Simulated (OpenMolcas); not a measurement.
**BPH3F3 (SMILES [BH3-][P+](F)(F)F) at HF/ANO-R1 (sfX2C)**

What is the vertical ionisation energy of BPH3F3 at HF/ANO-R1 (sfX2C)? 

The calculation is run with OpenMolcas 26.06.

## 1. The system as given

BPH3F3: 8 atoms, total charge 0, spin state singlet. As SMILES, `[BH3-][P+](F)(F)F`. The shape is that of a GFN2-xTB optimisation.

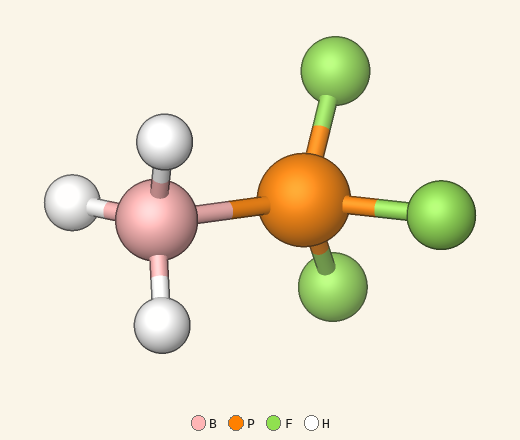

The structure, seen from a chosen angle (boron pink, phosphorus orange, fluorine green, hydrogen white).

## 2. The energy at HF/ANO-R1 (sfX2C)

File job.input:

```
>>> EXPORT MOLCAS_PRINT=2
&gateway
coord
8
angstrom
B       -0.083970       1.003810       0.527130
P        0.054140      -0.646920      -0.340200
F        0.307070      -1.992980       0.458020
F       -1.130450      -1.236380      -1.213750
F        1.170780      -0.931760      -1.428850
H       -1.002970       0.881620       1.259750
H       -0.266410       1.783920      -0.341500
H        0.951810       1.138690       1.079400
basis=ANO-R1
group=NoSym
&seward
&scf
prorbitals=0
```

On the command line:

```console
$ export MOLCAS_MEM=1860
$ pymolcas job.input > job.log
```

The log of the run:

```text
--- Start Module: gateway ---
[...]
--- Stop Module: gateway /rc=_RC_ALL_IS_WELL_ ---
--- Start Module: seward ---
[...]
      Basis functions           89
--- Stop Module: seward /rc=_RC_ALL_IS_WELL_ ---
[...]
--- Start Module: scf ---
[...]
       Convergence after  10 Iterations
[...]
::    Total SCF energy                               -666.7486916649
[...]
      Total spin, S                                     0.0000000000
[...]
      Total electronic charge=   50.000000
      Total            charge=   -0.000000
[...]
      Dipole Moment (debye):
      Origin of the operator (angstrom)=    0.0689   -0.8255   -0.4336
                   X=  3.0700E-02               Y= -3.4745E-01               Z= -1.8526E-01           Total=  3.9495E-01
      Quadrupole Moment (debye*angstrom):
[...]
--- Stop Module: scf /rc=_RC_ALL_IS_WELL_ ---
[...]
```

Wall time 9.3 s (1 thread of AMD EPYC 9R45 (Zen 5), shared host); peak memory 0.54 GiB.

## 3. The doublet cation at the same level

File job.inp:

```
&GATEWAY
 COORD
 8
 angstrom
 B       -0.083970       1.003810       0.527130
 P        0.054140      -0.646920      -0.340200
 F        0.307070      -1.992980       0.458020
 F       -1.130450      -1.236380      -1.213750
 F        1.170780      -0.931760      -1.428850
 H       -1.002970       0.881620       1.259750
 H       -0.266410       1.783920      -0.341500
 H        0.951810       1.138690       1.079400
 BASIS
 ANO-R1
 GROUP
 NoSym

&SEWARD

&SCF
 UHF
 CHARGE
 1
 SPIN
 2
 PRORBITALS
 0
```

On the command line:

```console
$ export MOLCAS_MEM=1860
$ pymolcas job.inp > job.log
```

The log of the run:

```text
--- Start Module: gateway ---
[...]
--- Stop Module: gateway /rc=_RC_ALL_IS_WELL_ ---
--- Start Module: seward ---
[...]
      Basis functions           89
--- Stop Module: seward /rc=_RC_ALL_IS_WELL_ ---
[...]
--- Start Module: scf ---
[...]
       Convergence after  27 Iterations
[...]
::    Total SCF energy                               -666.3093453075
[...]
      Total spin, S                                     0.5049083300
[...]
      Total electronic charge=   49.000000
      Total            charge=    1.000000
[...]
      Dipole Moment (debye):
      Origin of the operator (angstrom)=    0.0689   -0.8255   -0.4336
                   X= -7.6169E-01               Y=  7.5302E+00               Z=  2.4873E+00           Total=  7.9669E+00
      Center of Charge (angstrom)
[...]
--- Stop Module: scf /rc=_RC_ALL_IS_WELL_ ---
[...]
```

Wall time 13 s (1 thread of AMD EPYC 9R45 (Zen 5), shared host); peak memory 0.54 GiB.

## 4. Outcome

Level: HF/ANO-R1 (sfX2C).

```
                                          quantity          value
                      singlet BPH3F3: total energy  -666.74869 Eh
                     singlet BPH3F3: dipole moment         0.39 D
                       singlet BPH3F3: HOMO energy      -13.49 eV
                       singlet BPH3F3: LUMO energy        2.80 eV
                     singlet BPH3F3: HOMO–LUMO gap       16.29 eV
                      doublet cation: total energy  -666.30935 Eh
doublet cation: HOMO energy (highest over α and β)      -20.95 eV
 doublet cation: LUMO energy (lowest over α and β)      -10.55 eV
                              doublet cation: ⟨S²⟩          0.760
vertical ionisation energy (to the doublet cation)      11.955 eV
```

Removing an electron at fixed nuclei costs 11.96 eV (1154 kJ/mol). The negative HOMO energy of the first species, 13.49 eV, lies 1.53 eV above that difference. Mulliken charges (singlet BPH3F3) run from -0.44 on B1 to +1.02 on P2; they depend strongly on the basis. Mulliken charges (doublet cation) run from -0.22 on F4 to +1.05 on P2.
